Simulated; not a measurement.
# GeCl2 (model cell, started as fluorite): a soft mode frozen in, part 3 of 3

Aim: this structure of GeCl2 (model cell, started as fluorite) is to be tested for unstable modes, and one is followed downhill.

DFT PBEsol, scalar-relativistic, plane waves, PAW.

So far. Step 5 (Energy along the mode, all amplitudes (two of the runs …): The lowest of the steps tried is at 0.32 Å, 15.5 meV/atom below the parent; the bottom of the well need not coincide with a step. Step 7 (The new phase in its own primitive cell): The largest force component left is 0.94 meV/Å and the pressure is 0.002 GPa, within the tolerances set. The cell now holds 27.15 Å³/atom. The relaxed cell has a, b, c = 4.337, 6.639, 5.659 Å (conventional setting).

The structure was built from a prototype and need not be the compound's stable phase.

### Step 8. Modes of the new phase, k-mesh 6×4×4

A relaxed structure may still be a saddle point, so its zone-centre modes are computed. The response to a homogeneous field gives the Born charges and the dielectric tensor, and its change with displacement the Raman tensors.

The input, input.yaml:

```yaml
crystal:
  lattice:
    - [4.3367776102, 0.0, 0.0]
    - [0.0, 6.638583337, 0.0]
    - [0.0, 0.0, 5.6586563658]
  atoms:
    - { symbol: Ge, position: [0.5, 0.5, 0.4112830906] }
    - { symbol: Ge, position: [0.0, 0.0, 0.5887169094] }
    - { symbol: Cl, position: [0.5, 0.2546908648, 0.7305000205] }
    - { symbol: Cl, position: [0.0, 0.7546908648, 0.2694999795] }
    - { symbol: Cl, position: [0.5, 0.7453091352, 0.7305000205] }
    - { symbol: Cl, position: [0.0, 0.2453091352, 0.2694999795] }
kpoints:
  mp_grid: { grid: [6, 4, 4] }
hamiltonian:
  xc: pbesol
scf:
  occupations: { method: fixed }
output:
  eigenvalues: true
phonons:
  method: dfpt
  dielectric: true
  rigid_motions: translations
  raman: true
```

Started as:

```bash
$ dft run input.yaml --threads 4 --pin off --max-ram 7168MiB --backend cpu --events-out ev --progress --plain --runs-dir out
```

Numbers of over 12 decimals in the logs are rounded to 6 here.

Log:

```text
[...]
Crystal: 6 atoms, lattice volume = 162.913 Å³
Basis set: ecut = 420 eV, 3199 PW (Γ), exchange–correlation on 60×96×80 points (8 copies of the dense FFT grid, shifted against one another)
Bands: 34, of which v1, the nominal top of the filled ones, is band 28 counted from 1 (27 counted from 0)
Symmetry: 8 space group operations
k-points: 52 of 96 (irreducible under 1 space group operation, time reversal used)
[...]
SCF iter   1: F=—  HF=-12754.403593 eV  |F-HF|=—  |Δ(HF+E_count)|=         —  Δρ=4.38e-3  dr2=4.89e-2  ethr=1.77e-3  ⟨swp⟩=5.0  Hψ=6647  notcnv=0  defer=184
[...]
SCF iter  10: F=-12754.391747 eV  HF=-12754.391747 eV  |F-HF|=4.18e-11  |Δ(HF+E_count)|=  6.64e-10  Δρ=5.62e-8  dr2=9.75e-12  ethr=1.00e-12  ⟨swp⟩=11.8  Hψ=10119  notcnv=0
SCF 1 converged in 10 iterations: F = -12754.391747 eV  dr2 = 9.75e-12
[...]
DFPT response loops at Γ: preconditioner auto → Resta (q_TF=auto, 2.283 Å⁻¹)  ε∞=4.8 (no band partly filled); β = 1.00, the filter's whole step (`scf.mixing.beta` (0.50) is not read by the response loops at its default; to damp them type it under 1.00, their step now; it binds the ground state too); Broyden in place of MSR1
── the response to a field inside a basis, on 8×6×6 k-points: an SCF that follows is theirs, and a resumed run solves both again ──
Bands: 29, of which v1, the nominal top of the filled ones, is band 28 counted from 1 (27 counted from 0)
k-points: 36 of 288
[...]
Eigensolver: Dense (36 Hₖ)
SCF iter   1: F=—  HF=-12754.344208 eV  |F-HF|=—  |Δ(HF+E_count)|=         —  Δρ=2.39e-4  dr2=2.10e-5  ethr=1.00e-1
[...]
SCF iter   7: F=-12754.344238 eV  HF=-12754.344238 eV  |F-HF|=1.20e-10  |Δ(HF+E_count)|=   1.04e-9  Δρ=9.54e-8  dr2=2.96e-11  ethr=1.00e-12
SCF 1 converged in 7 iterations: F = -12754.344238 eV  dr2 = 2.96e-11
[...]
SCF converged after 10 iterations
Free energy (F): -12754.391747 eV
[...]
Internal energy: -12754.391747 eV  (E = F + TS)
E sigma→0 (E₀):  -12754.391747 eV
Fermi energy:    2.490428 eV
[...]
--- Band table (eV; the first three rows and the last of 52) ---
  k-point 0: bands = [... 24 lower, 1.3844, 1.7559, 1.7668, 1.8148, 5.2044, 5.5379, 6.4892, 6.6741, ... 2 higher]
  k-point 1: bands = [... 24 lower, 1.4397, 1.5813, 1.7248, 1.8530, 5.2335, 5.6279, 6.6277, 7.1128, ... 2 higher]
  k-point 2: bands = [... 24 lower, 1.4568, 1.6735, 1.7726, 1.8630, 5.2638, 5.7802, 6.7983, 7.3312, ... 2 higher]
  k-point 51: bands = [... 24 lower, 1.3460, 1.3460, 2.2667, 2.2667, 6.2473, 6.2473, 7.3720, 7.3720, ... 2 higher]
--- Phonons (Γ-DFPT): 6 representative perturbations + reference, on 52 of 96 k-points (Σ response iterations 20) ---
  k mesh reduced under 1 symmetry operation, with k and −k counted as one. Each operation leaves every solved perturbation unchanged. A smaller set is not considered because the run solves the response to a homogeneous field
  ASR residual: 3.314e-5 → 0.000e0 eV/Å²; symmetrization residual: 1.740e-5 eV/Å²
  ASR residual per site (eV/Å²): 3.31e-5 3.31e-5 1.89e-5 1.89e-5 1.89e-5 1.89e-5
  Γ frequencies (cm⁻¹): 0.00 0.00 0.00 12.82 39.34 51.39 62.53 76.90 98.60 112.54 141.38 142.27 150.05 164.55 182.45 219.08 252.70 293.60
  ε∞ (high-frequency dielectric tensor):
        4.543767    -0.000000     0.000000
       -0.000000     5.350715    -0.000000
        0.000000    -0.000000     3.192783
  ε⁰ (static dielectric tensor: ions relaxed, cell fixed):
       19.651129     0.000000     0.000000
        0.000000  1451.871055    -0.000000
        0.000000    -0.000000     3.941253
  ε⁰ − ε∞ (ionic part):
       15.107362     0.000000     0.000000
        0.000000  1446.520340    -0.000000
        0.000000    -0.000000     0.748470
  softest optical mode at Γ: 12.82 cm⁻¹; the repairs (sum rule, projections) moved no ω² at Γ by more than (1.62 cm⁻¹)²
  Born effective charges Z* (e; rows j = field, columns β = displacement):
    site 0:
         2.95343   -0.00000    0.00000
        -0.00000    4.37742   -0.00000
         0.00000   -0.00000    1.66113
    site 1:
         2.95343   -0.00000    0.00000
        -0.00000    4.37742   -0.00000
         0.00000   -0.00000    1.66113
    site 2:
        -1.47671   -0.00000   -0.00000
         0.00000   -2.18871    0.89857
        -0.00000    0.25811   -0.83056
    site 3:
        -1.47671    0.00000   -0.00000
         0.00000   -2.18871   -0.89857
        -0.00000   -0.25811   -0.83056
    site 4:
        -1.47671    0.00000   -0.00000
         0.00000   -2.18871   -0.89857
        -0.00000   -0.25811   -0.83056
    site 5:
        -1.47671   -0.00000   -0.00000
         0.00000   -2.18871    0.89857
        -0.00000    0.25811   -0.83056
  Z* charge neutrality: 6.508e-3 e pre-enforcement
  solved inside a basis spanned on kpoints, on 8×6×6 k-points: ε∞ is read to err by 1.7e-2, Z* by 1.7e-2 e (field_mesh: kpoints solves on kpoints); Z* is corrected for what the basis lacks
  Raman tensors (in the event stream and the table raman_tensors.tsv): an entry may err by 2.3e-1 Å², one of the second-order susceptibility by 6.7e-19 pm/V (basis, points and sum rule); their sum over the sites missed zero by 1.776e-15 Å² ahead of its enforcement
  optical modes at Γ without the LO–TO term, one row a degenerate level:
      ω (cm⁻¹)  modes    IR ((D/Å)²/amu)  static Raman (Å⁴/amu)  depolarisation
         12.82      1            18.0910                 0.0000               —
         39.34      1             0.0000                14.4598           0.750
         51.39      1             0.0000                 0.9988           0.750
         62.53      1             0.0000                 0.0000               —
         76.90      1             0.0000                17.7775           0.455
         98.60      1            11.2183                 0.0000               —
        112.54      1             0.0000                 4.2493           0.750
        141.38      1             8.6548                 0.0000               —
        142.27      1             0.0000                 2.7264           0.750
        150.05      1             0.0000                90.7370           0.750
        164.55      1             0.0000                49.0350           0.735
        182.45      1             0.7587                 0.0000               —
        219.08      1             0.0000               275.3912           0.015
        252.70      1             0.0000                 0.3755           0.750
        293.60      1             2.9635                 0.0000               —
  optical modes at Γ + LO–TO along q̂ = [1.0000, 0.0000, 0.0000]:
      ω (cm⁻¹)  modes    IR ((D/Å)²/amu)  static Raman (Å⁴/amu)  depolarisation
         12.82      1            18.0910                 0.0000               —
         39.34      1             0.0000                14.4598           0.750
         51.39      1             0.0000                 0.9988           0.750
         62.53      1             0.0000                 0.0000               —
         76.90      1             0.0000                17.7775           0.455
        112.54      1             0.0000                 4.2493           0.750
        141.38      1             8.6548                 0.0000               —
        142.27      1             0.0000                 2.7264           0.750
        150.05      1             0.0000                90.7370           0.750
        164.55      1             0.0000                49.0350           0.735
        182.45      1             0.7587                 0.0000               —
        205.05      1            11.2183                 0.0000               —
        219.08      1             0.0000               275.3912           0.015
        252.70      1             0.0000                 0.3755           0.750
        293.60      1             2.9635                 0.0000               —
  optical modes at Γ + LO–TO along q̂ = [0.0000, 1.0000, 0.0000]:
      ω (cm⁻¹)  modes    IR ((D/Å)²/amu)  static Raman (Å⁴/amu)  depolarisation
         39.34      1             0.0000                14.4598           0.750
         51.39      1             0.0000                 0.9988           0.750
         62.53      1             0.0000                 0.0000               —
         76.90      1             0.0000                17.7775           0.455
         98.60      1            11.2183                 0.0000               —
        110.16      1             0.6264                 0.0000               —
        112.54      1             0.0000                 4.2493           0.750
        142.27      1             0.0000                 2.7264           0.750
        150.05      1             0.0000                90.7370           0.750
        164.55      1             0.0000                49.0350           0.735
        182.45      1             0.7587                 0.0000               —
        219.08      1             0.0000               275.3912           0.015
        252.70      1             0.0000                 0.3755           0.750
        271.03      1            26.1193                 0.0000               —
        293.60      1             2.9635                 0.0000               —
  optical modes at Γ + LO–TO along q̂ = [0.0000, 0.0000, 1.0000]:
      ω (cm⁻¹)  modes    IR ((D/Å)²/amu)  static Raman (Å⁴/amu)  depolarisation
         12.82      1            18.0910                 0.0000               —
         39.34      1             0.0000                14.4598           0.750
         51.39      1             0.0000                 0.9988           0.750
         62.53      1             0.0000                 0.0000               —
         76.90      1             0.0000                17.7775           0.455
         98.60      1            11.2183                 0.0000               —
        112.54      1             0.0000                 4.2493           0.750
        141.38      1             8.6548                 0.0000               —
        142.27      1             0.0000                 2.7264           0.750
        150.05      1             0.0000                90.7370           0.750
        164.55      1             0.0000                49.0350           0.735
        189.20      1             0.4879                 0.0000               —
        219.08      1             0.0000               275.3912           0.015
        252.70      1             0.0000                 0.3755           0.750
        314.57      1             3.2344                 0.0000               —
```

Elapsed: 5.1 min, on 4 threads of Arm Neoverse V2, shared host; peak memory 2 GiB.

This step gave:

```yaml
sum_rule_residual_before_enforcement: 3.31e-5 eV/Å²
miss_of_the_charge_sum_rule: 0.006508 e
estimated_error_of_the_dielectric_tensor: 0.01746
estimated_error_of_the_born_charges: 0.01651 e
point_group: mmm
highest_optical_mode_at_the_zone_centre_no_lo_to_term: 293.6 cm⁻¹
lowest_optical_zone_centre_mode: 12.82 cm⁻¹
mean_high_frequency_dielectric_constant: 4.362
largest_born_charge_third_of_the_trace: 2.997 e
mean_static_dielectric_constant: 491.8
top_of_the_zone_centre_spectrum_with_the_field: 314.6 cm⁻¹
```

Without the LO-TO term. Patterns of degenerate modes are one choice out of their space. The modes at Γ (shares of kinetic energy by element, %):

```
mode  frequency (cm⁻¹)  symmetry  Ge %  Cl %
   1               0.0  acoustic    51    49
   2               0.0  acoustic    51    49
   3               0.0  acoustic    51    49
   4              12.8       B2u    44    56
   5              39.3       B2g    80    20
   6              51.4       B3g     0   100
   7              62.5        Au     0   100
   8              76.9        Ag    85    15
   9              98.6       B3u    49    51
  10             112.5       B2g    20    80
  11             141.4       B2u     5    95
  12             142.3       B3g    65    35
  13             150.1       B1g     0   100
  14             164.6        Ag     0   100
  15             182.4       B1u    20    80
  16             219.1        Ag    15    85
  17             252.7       B3g    35    65
  18             293.6       B1u    30    70
```

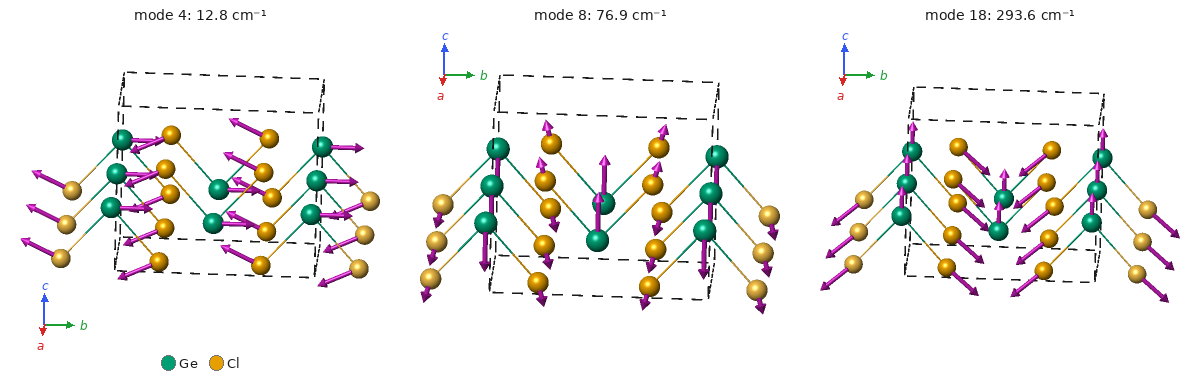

Displacement patterns of modes 4, 8 and 18 at Γ; arrows are exaggerated. 2×1×1 cells are drawn. Some periodic images of atoms are drawn too.

Optical modes at the zone centre, without and with the macroscopic field of the longitudinal modes; each column is sorted by frequency, so a row need not hold one and the same mode. Modes with and without the field, by row:

```
rank among optical modes  no field (cm⁻¹)  q along (1, 0, 0) (cm⁻¹)  q along (0, 1, 0) (cm⁻¹)  q along (0, 0, 1) (cm⁻¹)
                       1             12.8                      12.8                      39.3                      12.8
                       2             39.3                      39.3                      51.4                      39.3
                       3             51.4                      51.4                      62.5                      51.4
                       4             62.5                      62.5                      76.9                      62.5
                       5             76.9                      76.9                      98.6                      76.9
                       6             98.6                     112.5                     110.2                      98.6
                       7            112.5                     141.4                     112.5                     112.5
                       8            141.4                     142.3                     142.3                     141.4
                       9            142.3                     150.1                     150.1                     142.3
                      10            150.1                     164.6                     164.6                     150.1
                      11            164.6                     182.4                     182.4                     164.6
                      12            182.4                     205.1                     219.1                     189.2
                      13            219.1                     219.1                     252.7                     219.1
                      14            252.7                     252.7                       271                     252.7
                      15            293.6                     293.6                     293.6                     314.6
```

Born charge (rows field, columns displacement) (e), principal values of the symmetric part by kind of site:

```
atom  atoms with these values    low  middle   high   mean
 Ge1                        2   1.66    2.95   4.38   3.00
 Cl3                        4  -2.40   -1.48  -0.62  -1.50
```

In full for Cl3:

```
-1.48  0.00  0.00
 0.00 -2.19  0.90
 0.00  0.26 -0.83
```

High-frequency dielectric tensor:

```
4.54 0.00 0.00
0.00 5.35 0.00
0.00 0.00 3.19
```

Static dielectric tensor (ions relaxed, fixed cell):

```
  20    0    0
   0 1452    0
   0    0    4
```

Transverse modes. Lines of the infrared spectrum (strongest = 100):

```
position (cm⁻¹)  relative intensity
             13                 100
             39                 0.0
             51                 0.0
             62                 0.0
             77                 0.0
             99                  62
            112                 0.0
            141                  48
            142                 0.0
            150                 0.0
            164                 0.0
            182                 4.2
            219                 0.0
            253                 0.0
            294                  16
```

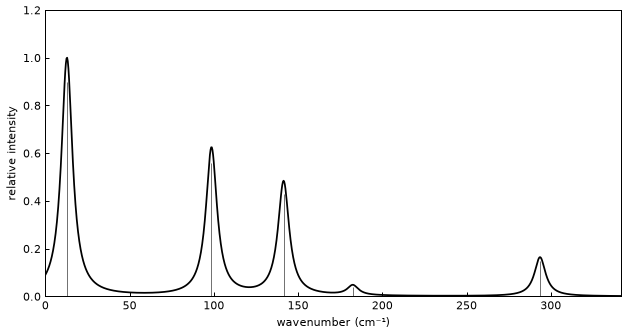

The infrared spectrum, broadened with Lorentzians of width 8 cm⁻¹; bars mark the lines.

Activity x (w_L - w)^4 (n + 1)/w, 532 nm, 300 K; modes without the macroscopic field alone. Raman lines, with heights relative to the strongest:

```
position (cm⁻¹)  relative intensity
             13                 0.0
             39                 100
             51                 4.1
             62                 0.0
             77                  35
             99                 0.0
            112                 4.2
            141                 0.0
            142                 1.8
            150                  54
            164                  25
            182                 0.0
            219                  87
            253                 0.1
            294                 0.0
```

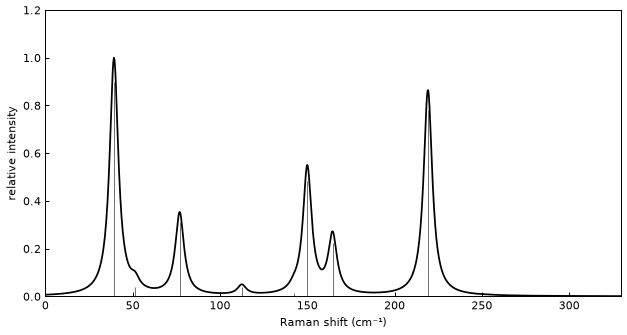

The Raman spectrum, broadened with Lorentzians of width 6 cm⁻¹; bars mark the lines.

Before it was imposed, the acoustic sum rule was missed by 3.3e-5 eV/Å² and the charge sum rule by 0.0065 e. Small misses are needed for a sound result but don't prove that mesh and cutoff are converged. The lowest optical mode is real, 12.8 cm⁻¹.

### Step 9. The phases reached

The phases reached along the modes that were followed are set side by side.

Energies are those of the first relaxation, on the mesh of the frozen mode; space group, volume and gap are those of the last relaxation. Phases, by row:

```
               mode frozen in  space group  energy from parent (meV/atom)  volume (Å³/atom)  gap on mesh (eV)  lowest zone-centre optical mode (cm⁻¹)  largest shift (Å)
                       parent        Fm-3m                              0             22.78             2.408                                       –                  –
q = (0, 0.25, 0.25), 79i cm⁻¹         Cmcm                          -7.08             23.28             2.134                                       –              0.343
q = (0, 0.25, 0.25), 79i cm⁻¹     P4_12_12                         -117.9             29.72             2.792                                       –              1.667
q = (0, 0.25, 0.25), 79i cm⁻¹         Pmma                          -4.94             23.14             2.216                                       –              0.263
q = (0, -0.5, -0.5), 78i cm⁻¹         Pmmn                         -50.46             27.15             2.625                                    12.8              0.896
q = (0, -0.5, -0.5), 78i cm⁻¹         Cmcm                          -46.2             26.21             2.577                                   -58.9              0.689
q = (0, -0.5, -0.5), 78i cm⁻¹         Pmmn                         -50.46             27.15             2.625                                    12.8              0.897
```

### Step 10. What came out

```json
{
  "unstable mode of the parent": "q = (0, -0.5, -0.5), 78i cm⁻¹",
  "depth at the lowest point sampled": "15.5 meV/atom",
  "largest atomic shift at that point": "0.32 Å",
  "space group reached (within 0.01 Å)": "Pmmn",
  "energy gained over the parent (first relaxation, on the mesh of the frozen mode)": "50.5 meV/atom",
  "volume per atom, phase reached": "27.2 Å³",
  "gap on the k-mesh, phase reached": "2.63 eV",
  "lowest optical zone-centre mode, phase reached": "12.8 cm⁻¹",
  "highest optical mode at the zone centre (no LO-TO term), phase reached": "294 cm⁻¹"
}
```

Along this mode the structure falls into Pmmn, 50.5 meV/atom below the parent. At the parent's cell the well is 15.50 meV/atom deep on the steps tried, with its lowest point at a shift of 0.32 Å. Relaxing atoms and cell changes the gain by +34.96 meV/atom against the lowest step (energies at zero smearing). Most of the total comes from this relaxation. The new phase has no imaginary mode at the zone centre of its cell; other wavevectors were not checked. Of the 6 patterns followed to their end from this parent, this one ends 67.4 meV/atom above the lowest, P4_12_12. Each path keeps the symmetry of its pattern, so a lower phase may lie along a pattern not tried. The program warns that the interpolation holds no quadrupole term, so branches close to Γ can be off in this crystal. An optical mode within 15 cm⁻¹ of zero is at the mercy of small errors in the force constants, and even its sign is uncertain. The starting cell was built on a prototype and not taken from a measurement, so the phase need not exist.

[Logs are printed without paths, hosts, clocks, repeated set-up lines and the standing remarks that a program may print on its own settings, such as how far it seeks lower states.]

[Hosts, paths, dates, database ids (printed as entryN), source tags and the programs' standing remarks are cut or masked in the printed files.]
